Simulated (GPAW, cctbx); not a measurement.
# Spherical atoms fitted to a bonded crystal: BAs

BAs (space group F4̄3m, No. 216); a = 4.815 Å. X-ray intensities were simulated from a density by PBE in GPAW (a 550 eV cutoff and 7 × 7 × 7 k-points), with known thermal motion and noise (60,000 counts for the strongest reflection, and 0.5 % on top), and then refined in cctbx with spherical atoms, as is usual. The goodness of fit tells how far the misfit exceeds the noise, for three ranges of the data; d is the spacing of the reflecting planes.

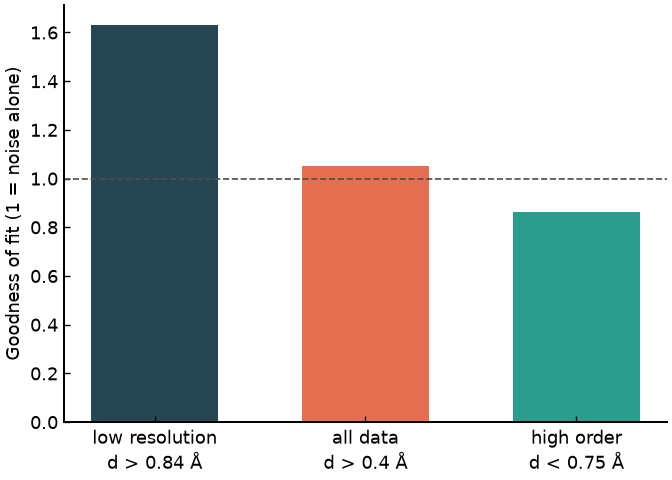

With the low-resolution data alone the goodness of fit is 1.6, with the high-order data 0.9. Electrons moved by bonding scatter mostly to low angles, and spherical atoms can't follow them there. In all three fits the displacement parameters stay within 5 % or three standard uncertainties of the true ones.

| data | unique reflections | goodness of fit | R1 (%) |
| --- | --- | --- | --- |
| low resolution | 19 | 1.63 | 0.20 |
| all data | 123 | 1.05 | 0.23 |
| high order | 98 | 0.86 | 0.26 |

What the underlying runs cost (BAs), on shared hosts:

| program | run | level | atoms | k-mesh | cutoff | hardware | runs | wall time |
| --- | --- | --- | --- | --- | --- | --- | --- | --- |
| GPAW | SCF and density | PBE | 2 | 7×7×7 | 550 eV | 4 MPI ranks of Arm Neoverse V2 | 1 | 3.5 s |
| cctbx | simulated reflections | – | – | – | – | 1 thread of Arm Neoverse V2 | 1 | 0.25 s |
| cctbx | refinement | – | – | – | – | 1 thread of Arm Neoverse V2 | 3 | 0.43 to 0.54 s each |

Each time is that of one step. Some steps read the files of earlier runs, which need not all be listed here.
